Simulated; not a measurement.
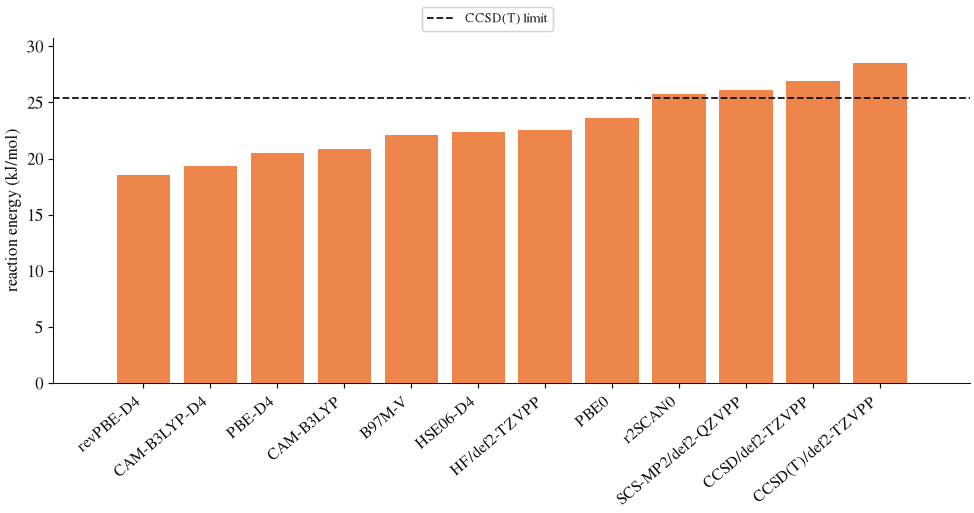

Electronic reaction energy of ZnSiH₃OBr ([ZnH][O][SiH2]Br) + SiH₃F (F[SiH3]) → ZnHF ([F][ZnH]) + Si₂H₅OBr ([SiH3]O[SiH2]Br) (SMILES in brackets) at several levels (functionals in def2-TZVPP unless a basis is named), isolated molecules at PBE0-D4 triple-zeta geometries, minima by their frequencies, no zero-point or thermal terms. The line is frozen-core CCSD(T) at the basis limit (MP2 extrapolated from triple and quadruple zeta, plus CCSD(T) less MP2 in a smaller set). Choice of cores on heavy atoms: Zn/Cu 3s3p. No dispersion term is added to CAM-B3LYP, PBE0 and r2SCAN0. The distance of SCS-MP2/def2-QZVPP, CCSD/def2-TZVPP and CCSD(T)/def2-TZVPP to the limit includes basis error.

Which level comes closest to the line (CCSD(T) limit), and which misses most?

Closest r2SCAN0 (25.7 kJ/mol), against 25.4 kJ/mol; farthest revPBE-D4 (18.5 kJ/mol).

Give the values.

```
             level  kJ/mol  less CCSD(T) limit
         revPBE-D4    18.5                −6.9
      CAM-B3LYP-D4    19.4                −6.0
            PBE-D4    20.5                −4.9
         CAM-B3LYP    20.8                −4.6
            B97M-V    22.1                −3.3
          HSE06-D4    22.4                −3.0
     HF/def2-TZVPP    22.6                −2.8
              PBE0    23.6                −1.8
           r2SCAN0    25.7                 0.3
SCS-MP2/def2-QZVPP    26.1                 0.7
   CCSD/def2-TZVPP    26.9                 1.5
CCSD(T)/def2-TZVPP    28.5                 3.1
     CCSD(T) limit    25.4                 0.0
```

Caveats: no scalar relativity up to krypton; outer-core shells are correlated without core-valence functions, which makes the correlated values less sure; one conformer of each flexible molecule.
